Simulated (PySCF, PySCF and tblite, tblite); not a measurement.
**C6H10O3: conformers and averaged spectra**

Aim: find the conformers of C6H10O3 (`CO/C=C\[C@@H](C)OC=O`), weigh them, and average their properties.

Computed with tblite 0.8.0 (tight binding) and PySCF 2.14.0 (DFT, with response routines of our own); each step states its level. Atoms count from 0 throughout.

### Step 1. The molecule as given

19 atoms, charge 0, multiplicity 1; geometry from: MMFF94s geometry.

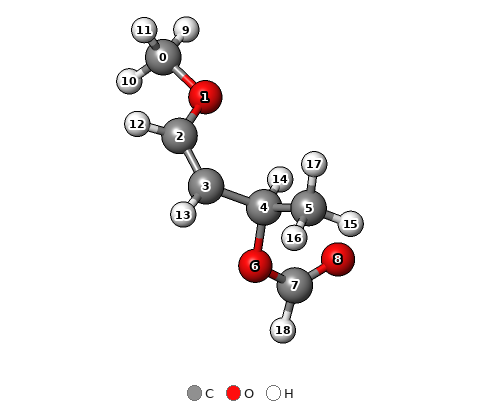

The starting geometry (carbon grey, oxygen red, hydrogen white), atoms numbered.

### Step 2. GFN2-xTB relaxation, conformer 1

Job settings and geometry (Å):

```
{"job": {"xc": "GFN2-xTB", "basis": "xTB", "kind": "relax"}, "charge": 0, "multiplicity": 1}
C      3.255400     0.734400    -0.174500
O      1.931600     0.208000    -0.352000
C      1.411800    -0.253000     0.834700
C      0.090100    -0.445100     0.990400
C     -0.970800    -0.195700    -0.028700
C     -1.611700    -1.511100    -0.476800
O     -1.958800     0.634500     0.600800
C     -2.736100     1.364600    -0.222100
O     -2.708300     1.367900    -1.444700
H      3.579800     1.121000    -1.135900
H      3.238200     1.563100     0.542300
H      3.941300    -0.046100     0.149800
H      2.113800    -0.458700     1.625700
H     -0.250300    -0.831700     1.955200
H     -0.549100     0.336200    -0.900800
H     -2.391100    -1.334600    -1.208500
H     -2.089400    -2.013700     0.372400
H     -0.865800    -2.193200    -0.909600
H     -3.440300     1.962400     0.385200
```

Launch:

```console
> OMP_NUM_THREADS=1 python ens_run.py task.json out
```

This one command runs the whole study; its stages follow in the order run.

The log of the run:

```text
step      E/eV     max force
  0    -819.34615    2.264
  1    -819.41416    2.349
  2    -819.44886    0.654
  3    -819.45509    0.325
  4    -819.45816    0.153
  5    -819.46154    0.184
  6    -819.46397    0.106
  7    -819.46518    0.074
  8    -819.46611    0.066
  9    -819.46688    0.086
 10    -819.46780    0.103
 11    -819.46893    0.091
 12    -819.47027    0.095
 13    -819.47176    0.081
 14    -819.47336    0.092
 15    -819.47495    0.081
 16    -819.47629    0.094
 17    -819.47723    0.076
 18    -819.47786    0.065
 19    -819.47832    0.062
 20    -819.47875    0.048
 21    -819.47917    0.060
 22    -819.47958    0.050
 23    -819.48004    0.058
 24    -819.48050    0.055
 25    -819.48088    0.041
 26    -819.48115    0.037
 27    -819.48115    0.037
 28    -819.48127    0.034
 29    -819.48158    0.051
 30    -819.48166    0.050
 31    -819.48177    0.048
 32    -819.48195    0.047
 33    -819.48200    0.034
 34    -819.48206    0.034
 35    -819.48213    0.033
 36    -819.48219    0.024
 37    -819.48227    0.021
 38    -819.48233    0.020
 39    -819.48238    0.020
 40    -819.48244    0.021
 41    -819.48250    0.025
 42    -819.48255    0.019
 43    -819.48260    0.015
 44    -819.48264    0.017
 45    -819.48268    0.019
 46    -819.48274    0.015
 47    -819.48279    0.015
 48    -819.48283    0.016
 49    -819.48289    0.020
 50    -819.48298    0.028
 51    -819.48311    0.033
 52    -819.48326    0.034
 53    -819.48342    0.026
 54    -819.48358    0.030
 55    -819.48375    0.033
 56    -819.48391    0.029
 57    -819.48402    0.026
 58    -819.48409    0.020
 59    -819.48415    0.018
 60    -819.48420    0.017
 61    -819.48423    0.011
 62    -819.48425    0.010
 63    -819.48426    0.011
 64    -819.48428    0.011
 65    -819.48430    0.016
 66    -819.48432    0.011
 67    -819.48434    0.011
 68    -819.48437    0.015
 69    -819.48439    0.015
 70    -819.48442    0.013
 71    -819.48444    0.013
 72    -819.48447    0.014
 73    -819.48450    0.018
 74    -819.48454    0.017
 75    -819.48457    0.014
 76    -819.48460    0.014
 77    -819.48463    0.013
 78    -819.48467    0.014
 79    -819.48470    0.018
 80    -819.48473    0.017
 81    -819.48475    0.011
 82    -819.48476    0.007
 83    -819.48477    0.005
 84    -819.48477    0.005
 85    -819.48478    0.006
 86    -819.48478    0.005
 87    -819.48478    0.004
```

Relaxing gained 0.139 eV and moved the atoms by 0.12 Å on average (rms).

**GFN2-xTB relaxation, conformer 2**

Job settings and geometry (Å):

```
{"job": {"xc": "GFN2-xTB", "basis": "xTB", "kind": "relax"}, "charge": 0, "multiplicity": 1}
C      2.931500    -0.391900    -0.912500
O      1.579400    -0.804200    -0.670900
C      1.237000    -0.619100     0.647400
C     -0.013500    -0.271400     1.005100
C     -1.152500    -0.019600     0.075000
C     -2.221600    -1.101400     0.206100
O     -1.761100     1.231700     0.447100
C     -1.373700     2.327400    -0.245900
O     -0.583800     2.372600    -1.175800
H      3.117700    -0.509900    -1.976100
H      3.052900     0.665400    -0.654300
H      3.631500    -1.013600    -0.356600
H      2.015300    -0.790500     1.370400
H     -0.222600    -0.171600     2.070900
H     -0.829200     0.015700    -0.977000
H     -3.068000    -0.882900    -0.437200
H     -2.614400    -1.135600     1.232400
H     -1.822400    -2.094000    -0.049200
H     -1.912300     3.202200     0.157700
```

The log of the run:

```text
step      E/eV     max force
  0    -819.31395    2.226
  1    -819.38684    2.236
  2    -819.42193    0.672
  3    -819.42905    0.352
  4    -819.43365    0.201
  5    -819.43924    0.215
  6    -819.44272    0.141
  7    -819.44449    0.110
  8    -819.44630    0.105
  9    -819.44820    0.121
 10    -819.45055    0.141
 11    -819.45312    0.137
 12    -819.45568    0.104
 13    -819.45822    0.129
 14    -819.46115    0.149
 15    -819.46444    0.143
 16    -819.46718    0.126
 17    -819.46893    0.098
 18    -819.47011    0.091
 19    -819.47110    0.080
 20    -819.47218    0.077
 21    -819.47313    0.066
 22    -819.47384    0.052
 23    -819.47438    0.057
 24    -819.47483    0.054
 25    -819.47517    0.044
 26    -819.47542    0.044
 27    -819.47567    0.045
 28    -819.47600    0.058
 29    -819.47632    0.052
 30    -819.47655    0.026
 31    -819.47655    0.026
 32    -819.47662    0.024
 33    -819.47681    0.054
 34    -819.47687    0.040
 35    -819.47695    0.038
 36    -819.47712    0.049
 37    -819.47719    0.025
 38    -819.47729    0.033
 39    -819.47739    0.050
 40    -819.47752    0.046
 41    -819.47765    0.031
 42    -819.47780    0.032
 43    -819.47796    0.042
 44    -819.47815    0.052
 45    -819.47838    0.044
 46    -819.47861    0.038
 47    -819.47882    0.034
 48    -819.47901    0.042
 49    -819.47923    0.041
 50    -819.47949    0.038
 51    -819.47975    0.047
 52    -819.47995    0.041
 53    -819.48007    0.026
 54    -819.48015    0.019
 55    -819.48023    0.024
 56    -819.48034    0.038
 57    -819.48048    0.040
 58    -819.48065    0.032
 59    -819.48086    0.034
 60    -819.48110    0.038
 61    -819.48134    0.052
 62    -819.48159    0.048
 63    -819.48187    0.043
 64    -819.48216    0.039
 65    -819.48240    0.033
 66    -819.48258    0.039
 67    -819.48277    0.034
 68    -819.48300    0.040
 69    -819.48319    0.084
 70    -819.48327    0.161
 71    -819.48363    0.039
 72    -819.48381    0.029
 73    -819.48427    0.040
 74    -819.48452    0.044
 75    -819.48487    0.039
 76    -819.48511    0.033
 77    -819.48531    0.039
 78    -819.48549    0.037
 79    -819.48567    0.075
 80    -819.48584    0.035
 81    -819.48601    0.032
 82    -819.48616    0.036
 83    -819.48631    0.038
 84    -819.48647    0.036
 85    -819.48663    0.034
 86    -819.48678    0.037
 87    -819.48692    0.043
 88    -819.48709    0.035
 89    -819.48729    0.036
 90    -819.48744    0.033
 91    -819.48759    0.037
 92    -819.48771    0.035
 93    -819.48782    0.028
 94    -819.48792    0.050
 95    -819.48801    0.022
 96    -819.48810    0.032
 97    -819.48818    0.020
 98    -819.48829    0.019
 99    -819.48838    0.020
100    -819.48845    0.027
101    -819.48850    0.020
102    -819.48854    0.011
103    -819.48856    0.010
104    -819.48857    0.009
105    -819.48859    0.007
106    -819.48860    0.007
107    -819.48861    0.007
108    -819.48862    0.008
109    -819.48863    0.008
110    -819.48864    0.009
111    -819.48867    0.012
112    -819.48870    0.015
113    -819.48873    0.015
114    -819.48876    0.012
115    -819.48878    0.014
116    -819.48881    0.017
117    -819.48884    0.018
118    -819.48886    0.016
119    -819.48888    0.012
120    -819.48889    0.015
121    -819.48892    0.017
122    -819.48896    0.016
123    -819.48900    0.012
124    -819.48903    0.013
125    -819.48906    0.015
126    -819.48908    0.014
127    -819.48911    0.013
128    -819.48913    0.011
129    -819.48915    0.011
130    -819.48918    0.014
131    -819.48921    0.017
132    -819.48925    0.019
133    -819.48929    0.016
134    -819.48933    0.013
135    -819.48938    0.015
136    -819.48943    0.012
137    -819.48946    0.011
138    -819.48948    0.009
139    -819.48950    0.009
140    -819.48951    0.007
141    -819.48951    0.005
142    -819.48952    0.007
143    -819.48953    0.006
144    -819.48953    0.006
145    -819.48954    0.006
146    -819.48954    0.006
147    -819.48955    0.005
148    -819.48956    0.004
```

Relaxing gained 0.176 eV and moved the atoms by 0.25 Å on average (rms).

### Step 3. GFN2-xTB relaxation, conformer 3

Job settings and geometry (Å):

```
{"job": {"xc": "GFN2-xTB", "basis": "xTB", "kind": "relax"}, "charge": 0, "multiplicity": 1}
C      2.871500     0.711200     0.520700
O      1.473000     0.650200     0.186100
C      1.197300    -0.390500    -0.646300
C     -0.047900    -0.854700    -0.865800
C     -1.362700    -0.414100    -0.255700
C     -1.913900    -1.495400     0.661000
O     -1.234300     0.784800     0.515100
C     -1.386000     1.949900    -0.151500
O     -1.702400     2.083400    -1.325600
H      3.000200     1.531000     1.238200
H      3.195900    -0.217400     0.991900
H      3.457600     0.924900    -0.368800
H      2.037800    -0.801700    -1.159300
H     -0.137600    -1.685900    -1.566600
H     -2.090000    -0.257200    -1.071400
H     -2.058400    -2.441600     0.147900
H     -2.869000    -1.178600     1.089900
H     -1.236900    -1.673500     1.511400
H     -1.204000     2.784300     0.541300
```

The log of the run:

```text
step      E/eV     max force
  0    -819.27291    2.259
  1    -819.34541    2.355
  2    -819.38172    0.666
  3    -819.38878    0.328
  4    -819.39307    0.211
  5    -819.39823    0.239
  6    -819.40124    0.129
  7    -819.40267    0.081
  8    -819.40395    0.113
  9    -819.40500    0.109
 10    -819.40607    0.076
 11    -819.40726    0.083
 12    -819.40871    0.098
 13    -819.41040    0.130
 14    -819.41222    0.126
 15    -819.41386    0.092
 16    -819.41511    0.085
 17    -819.41605    0.089
 18    -819.41686    0.075
 19    -819.41766    0.084
 20    -819.41847    0.075
 21    -819.41917    0.059
 22    -819.41976    0.067
 23    -819.42028    0.066
 24    -819.42078    0.061
 25    -819.42124    0.046
 26    -819.42166    0.047
 27    -819.42204    0.044
 28    -819.42240    0.055
 29    -819.42273    0.051
 30    -819.42305    0.044
 31    -819.42338    0.048
 32    -819.42372    0.055
 33    -819.42406    0.059
 34    -819.42441    0.045
 35    -819.42478    0.047
 36    -819.42516    0.042
 37    -819.42552    0.045
 38    -819.42581    0.049
 39    -819.42605    0.046
 40    -819.42630    0.043
 41    -819.42661    0.045
 42    -819.42700    0.047
 43    -819.42748    0.054
 44    -819.42816    0.072
 45    -819.42916    0.093
 46    -819.43048    0.103
 47    -819.43186    0.088
 48    -819.43304    0.070
 49    -819.43397    0.064
 50    -819.43438    0.195
 51    -819.43536    0.069
 52    -819.43601    0.062
 53    -819.43730    0.080
 54    -819.43780    0.070
 55    -819.43927    0.074
 56    -819.44025    0.094
 57    -819.44134    0.125
 58    -819.44139    0.289
 59    -819.44296    0.061
 60    -819.44350    0.055
 61    -819.44428    0.057
 62    -819.44475    0.066
 63    -819.44547    0.065
 64    -819.44593    0.063
 65    -819.44643    0.061
 66    -819.44689    0.054
 67    -819.44739    0.062
 68    -819.44772    0.040
 69    -819.44795    0.036
 70    -819.44795    0.036
 71    -819.44807    0.033
 72    -819.44832    0.056
 73    -819.44842    0.051
 74    -819.44851    0.031
 75    -819.44863    0.025
 76    -819.44867    0.021
 77    -819.44873    0.018
 78    -819.44879    0.016
 79    -819.44881    0.014
 80    -819.44887    0.019
 81    -819.44894    0.021
 82    -819.44901    0.019
 83    -819.44907    0.022
 84    -819.44912    0.025
 85    -819.44918    0.023
 86    -819.44923    0.018
 87    -819.44930    0.019
 88    -819.44936    0.023
 89    -819.44944    0.028
 90    -819.44954    0.026
 91    -819.44964    0.028
 92    -819.44975    0.025
 93    -819.44987    0.024
 94    -819.44998    0.025
 95    -819.45008    0.023
 96    -819.45017    0.021
 97    -819.45025    0.019
 98    -819.45033    0.022
 99    -819.45042    0.021
100    -819.45050    0.021
101    -819.45059    0.020
102    -819.45067    0.023
103    -819.45080    0.035
104    -819.45099    0.046
105    -819.45125    0.046
106    -819.45154    0.040
107    -819.45183    0.036
108    -819.45209    0.037
109    -819.45235    0.040
110    -819.45206    0.122
111    -819.45268    0.028
112    -819.45278    0.023
113    -819.45301    0.028
114    -819.45311    0.030
115    -819.45342    0.029
116    -819.45358    0.030
117    -819.45379    0.034
118    -819.45397    0.028
119    -819.45392    0.072
120    -819.45416    0.021
121    -819.45420    0.016
122    -819.45426    0.014
123    -819.45432    0.017
124    -819.45439    0.018
125    -819.45446    0.022
126    -819.45454    0.024
127    -819.45461    0.021
128    -819.45467    0.015
129    -819.45472    0.014
130    -819.45476    0.015
131    -819.45479    0.012
132    -819.45483    0.011
133    -819.45486    0.012
134    -819.45490    0.011
135    -819.45492    0.013
136    -819.45495    0.014
137    -819.45498    0.014
138    -819.45502    0.016
139    -819.45507    0.028
140    -819.45511    0.014
141    -819.45514    0.015
142    -819.45517    0.013
143    -819.45520    0.013
144    -819.45522    0.010
145    -819.45523    0.010
146    -819.45524    0.008
147    -819.45526    0.008
148    -819.45528    0.009
149    -819.45529    0.011
150    -819.45531    0.010
151    -819.45532    0.010
152    -819.45534    0.010
153    -819.45536    0.009
154    -819.45538    0.008
155    -819.45539    0.009
156    -819.45541    0.011
157    -819.45544    0.012
158    -819.45546    0.010
159    -819.45548    0.010
160    -819.45551    0.012
161    -819.45554    0.016
162    -819.45558    0.015
163    -819.45561    0.011
164    -819.45562    0.007
165    -819.45563    0.007
166    -819.45564    0.007
167    -819.45565    0.006
168    -819.45566    0.005
169    -819.45567    0.005
170    -819.45567    0.005
171    -819.45567    0.005
172    -819.45567    0.004
```

The energy fell by 0.183 eV, and the atoms moved 0.41 Å (root mean square).

### Step 4. Shieldings, conformer 1: KT2/pcSseg-1 in methanol

Job settings and geometry (Å):

```
{"job": {"xc": "KT2", "basis": "pcSseg-1", "solvent": "methanol", "kind": "nmr", "pop": true}, "charge": 0, "multiplicity": 1}
C      3.205891     0.725286    -0.218430
O      1.842779     0.372528    -0.247722
C      1.344430    -0.155711     0.897047
C      0.061834    -0.464154     1.050520
C     -0.974862    -0.244412    -0.007031
C     -1.583875    -1.558525    -0.490436
O     -2.017354     0.576731     0.575112
C     -2.675966     1.381411    -0.227547
O     -2.525744     1.524963    -1.405653
H      3.451189     1.080136    -1.217589
H      3.394112     1.524477     0.506032
H      3.835491    -0.136647     0.025993
H      2.061056    -0.336006     1.691678
H     -0.279072    -0.891445     1.978056
H     -0.541104     0.301411    -0.851903
H     -2.326668    -1.363126    -1.260213
H     -2.058089    -2.076746     0.339992
H     -0.801532    -2.187839    -0.904931
H     -3.422322     1.936919     0.370125
```

The log of the run:

```text
coarse grid: 15976 points
cycle   1  E = -467.2591440945  dE =  1.269e+00  |g| = 1.141e+00  |ddm| = 3.829e+00
cycle   2  E = -466.5350350718  dE =  7.241e-01  |g| = 2.187e+00  |ddm| = 2.467e+00
cycle   3  E = -467.4607543625  dE = -9.257e-01  |g| = 4.553e-01  |ddm| = 1.923e+00
cycle   4  E = -467.4994286908  dE = -3.867e-02  |g| = 1.683e-01  |ddm| = 4.017e-01
cycle   5  E = -467.5041956980  dE = -4.767e-03  |g| = 5.347e-02  |ddm| = 1.289e-01
cycle   6  E = -467.5048381552  dE = -6.425e-04  |g| = 9.804e-03  |ddm| = 4.542e-02
cycle   7  E = -467.5048584052  dE = -2.025e-05  |g| = 3.314e-03  |ddm| = 9.179e-03
cycle   8  E = -467.5048604223  dE = -2.017e-06  |g| = 1.549e-03  |ddm| = 3.684e-03
final grid: 154592 points
cycle   9  E = -467.6224798967  dE = -3.178e-04  |g| = 1.690e-02  |ddm| = 6.314e-02
cycle  10  E = -467.6224074475  dE =  7.245e-05  |g| = 2.478e-02  |ddm| = 3.520e-02
cycle  11  E = -467.6225315626  dE = -1.241e-04  |g| = 7.564e-03  |ddm| = 2.421e-02
cycle  12  E = -467.6225436596  dE = -1.210e-05  |g| = 7.629e-04  |ddm| = 5.940e-03
cycle  13  E = -467.6225437161  dE = -5.657e-08  |g| = 5.825e-04  |ddm| = 8.197e-04
cycle  14  E = -467.6225437780  dE = -6.183e-08  |g| = 1.515e-04  |ddm| = 4.281e-04
cycle  15  E = -467.6225437826  dE = -4.617e-09  |g| = 5.139e-05  |ddm| = 1.555e-04
cycle  16  E = -467.6225437832  dE = -5.722e-10  |g| = 1.484e-05  |ddm| = 4.591e-05
converged SCF energy = -467.6225437832

GIAO shielding tensors (ppm)
atom      isotropic    diamagn.    paramagn.     s11        s22        s33       span
  0 C      124.291     243.126    -118.834     90.796     96.524    185.554     94.758
  1 O      224.969     404.746    -179.777    105.403    269.168    300.335    194.932
  2 C       36.908     254.526    -217.618    -39.034     60.266     89.492    128.527
  3 C       83.233     258.128    -174.896     -5.160    112.698    142.160    147.320
  4 C      119.401     251.491    -132.089     76.838    121.666    159.700     82.863
  5 C      161.527     249.465     -87.938    138.405    161.031    185.146     46.741
  6 O       79.662     402.477    -322.815    -82.802    144.420    177.368    260.170
  7 C       28.881     244.936    -216.055    -59.326     69.711     76.257    135.584
  8 O      -50.575     406.385    -456.960   -298.137   -144.151    290.563    588.700
  9 H       27.478      28.426      -0.948     23.747     25.531     33.156      9.410
 10 H       27.621      27.779      -0.158     23.962     25.351     33.551      9.590
 11 H       27.563      27.248       0.315     24.079     25.290     33.321      9.242
 12 H       25.233      31.644      -6.411     22.710     25.574     27.416      4.706
 13 H       26.824      33.437      -6.613     25.245     26.251     28.976      3.731
 14 H       25.295      36.870     -11.575     21.820     24.953     29.112      7.292
 15 H       29.895      30.658      -0.763     25.389     28.777     35.520     10.130
 16 H       30.235      30.406      -0.171     27.232     28.339     35.135      7.904
 17 H       30.514      31.252      -0.739     26.501     28.704     36.337      9.836
 18 H       23.402      24.998      -1.596     18.390     23.440     28.375      9.986
```

It took 80 s on 1 thread of Intel Xeon at 2.70GHz, shared host; peak memory 0.9 GiB.

This run: HOMO -5.54 eV, LUMO -0.88 eV; dipole 4.45 D.

Orbitals, density, ELF and potential are computed afterwards from the orbital file.

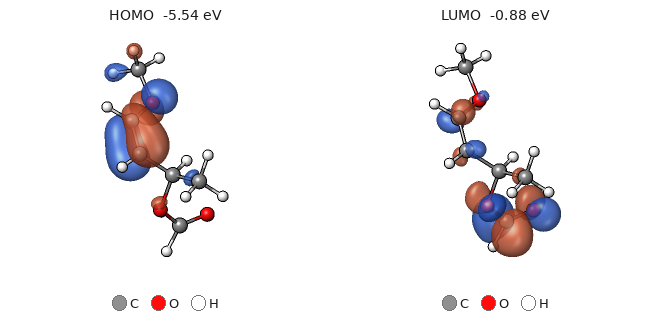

Frontier orbitals at KT2/pcSseg-1; each surface holds 70 % of the orbital's density, blue and red mark the sign.

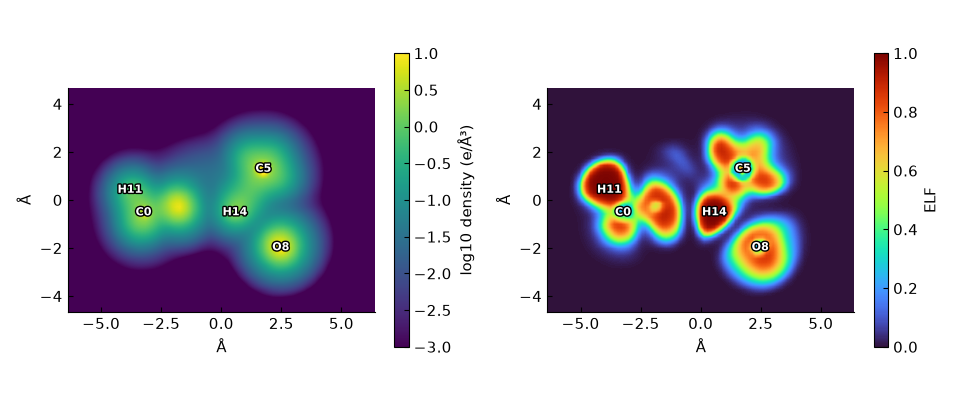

Density (left) and ELF (right) in a plane through or near 5 of the atoms.

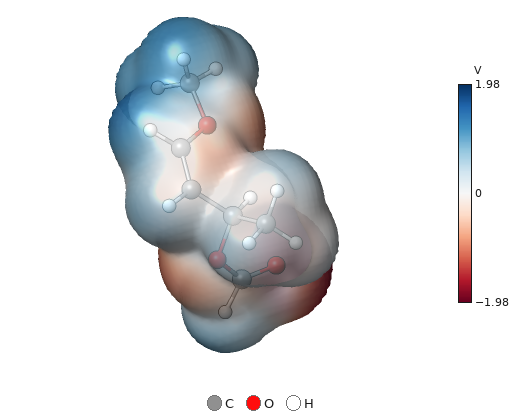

Electrostatic potential on the surface of density 0.002 e/bohr³; red is low, blue high. It runs from -1.98 V near O8 to 1.34 V near H12.

### Step 5. Single-point energy, conformer 1: B3LYP/def2-SVP in methanol

Changed since step 4:

```diff
@@ -1,2 +1,2 @@
-{"job": {"xc": "KT2", "basis": "pcSseg-1", "solvent": "methanol", "kind": "nmr", "pop": true}, "charge": 0, "multiplicity": 1}
+{"job": {"xc": "B3LYP", "basis": "def2-SVP", "solvent": "methanol", "kind": "sp"}, "charge": 0, "multiplicity": 1}
 C      3.205891     0.725286    -0.218430
```

The log of the run:

```text
coarse grid: 15976 points
cycle   1  E = -459.6708042768  dE =  1.302e+00  |g| = 1.014e+00  |ddm| = 4.530e+00
cycle   2  E = -459.3217858600  dE =  3.490e-01  |g| = 1.689e+00  |ddm| = 2.199e+00
cycle   3  E = -459.8536543196  dE = -5.319e-01  |g| = 2.658e-01  |ddm| = 1.515e+00
cycle   4  E = -459.8662951232  dE = -1.264e-02  |g| = 9.584e-02  |ddm| = 2.628e-01
cycle   5  E = -459.8678775207  dE = -1.582e-03  |g| = 2.459e-02  |ddm| = 7.806e-02
cycle   6  E = -459.8680118660  dE = -1.343e-04  |g| = 4.738e-03  |ddm| = 2.401e-02
cycle   7  E = -459.8680166115  dE = -4.745e-06  |g| = 1.239e-03  |ddm| = 4.575e-03
final grid: 154592 points
cycle   8  E = -459.9686630252  dE = -4.583e-05  |g| = 6.852e-03  |ddm| = 3.170e-02
cycle   9  E = -459.9686535155  dE =  9.510e-06  |g| = 9.695e-03  |ddm| = 1.363e-02
cycle  10  E = -459.9686735847  dE = -2.007e-05  |g| = 1.401e-03  |ddm| = 8.272e-03
cycle  11  E = -459.9686740072  dE = -4.225e-07  |g| = 2.587e-04  |ddm| = 1.391e-03
cycle  12  E = -459.9686740159  dE = -8.699e-09  |g| = 1.642e-04  |ddm| = 3.130e-04
cycle  13  E = -459.9686740209  dE = -4.995e-09  |g| = 3.692e-05  |ddm| = 1.361e-04
cycle  14  E = -459.9686740212  dE = -2.613e-10  |g| = 1.136e-05  |ddm| = 3.833e-05
converged SCF energy = -459.9686740212
```

It took 28 s on 1 thread of Intel Xeon at 2.70GHz, shared host; peak memory 0.8 GiB.

This run: HOMO -6.29 eV, LUMO 0.14 eV; dipole 4.35 D.

[end of part 1 of 3]
